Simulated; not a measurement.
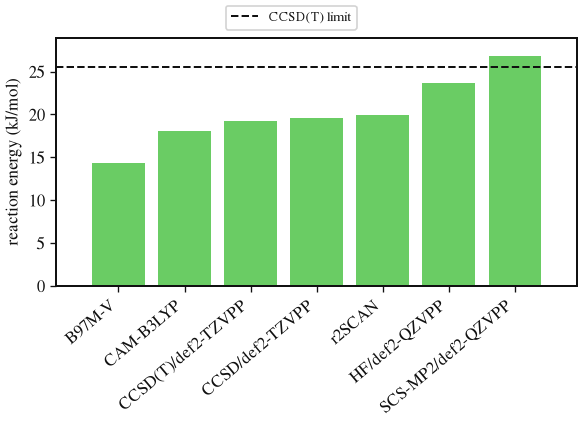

Electronic reaction energy of CH₃Cl₂ISi (ClC[SiH](Cl)I) + H₂S (S) → CH₄Cl₂SSi (S[SiH](Cl)CCl) + HI (I) (SMILES in brackets) at several levels (functionals in def2-TZVPP unless a basis is named), isolated molecules at PBE0-D4 triple-zeta geometries, minima by their frequencies, no zero-point or thermal terms. The line is frozen-core CCSD(T) at the basis limit (MP2 extrapolated from triple and quadruple zeta, plus CCSD(T) less MP2 in a smaller set). No dispersion term is added to CAM-B3LYP and r2SCAN. The distance of CCSD(T)/def2-TZVPP, CCSD/def2-TZVPP and SCS-MP2/def2-QZVPP to the limit includes basis error. Core potentials past Kr. The limit lies 6.3 kJ/mol from CCSD(T)/def2-TZVPP, so the line itself is uncertain by a part of that.

**What range do the values span, the line included?**

From 14.3 kJ/mol (B97M-V) to 26.8 kJ/mol (SCS-MP2/def2-QZVPP).

**What do zero-point energy and temperature add?**

Zero-point change −2.8 kJ/mol; at 298.15 K and 1 bar the CCSD(T) limit plus thermal terms gives an enthalpy of reaction of 22.6 and a free energy of 24.9 kJ/mol (harmonic PBE0-D4 modes, ideal gas).

Note: outer-core shells are correlated without core-valence functions, which makes the correlated values less sure; spin-orbit coupling is left out, and with I it can shift these values; one conformer of each flexible molecule.
